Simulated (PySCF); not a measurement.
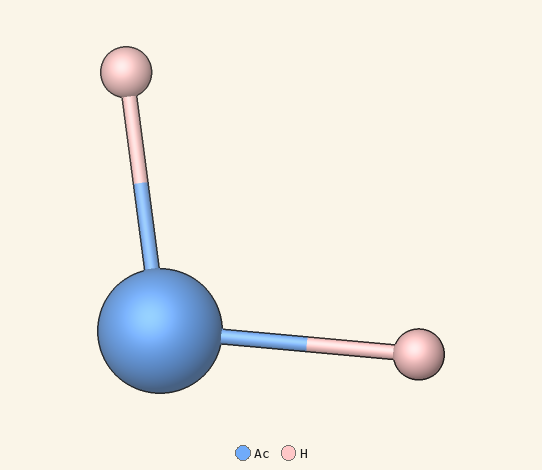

All atoms lie in one plane, which faces the viewer. State: charge +1, singlet. The geometry was computed by an optimisation with PBE0/RSC97/def2-TZVP with core potentials.

### List the symmetry elements and name the point group.

It has 1 C2 axis and 2 mirror planes, so the point group is C2v. The group has 4 operations. The geometry is achiral, and symmetry allows a dipole moment.

The search tried a few shapes and spins; others may lie lower.

Cost: the run behind this (3 atoms in its input) took 31 s of wall time on 4 threads (processor not recorded).
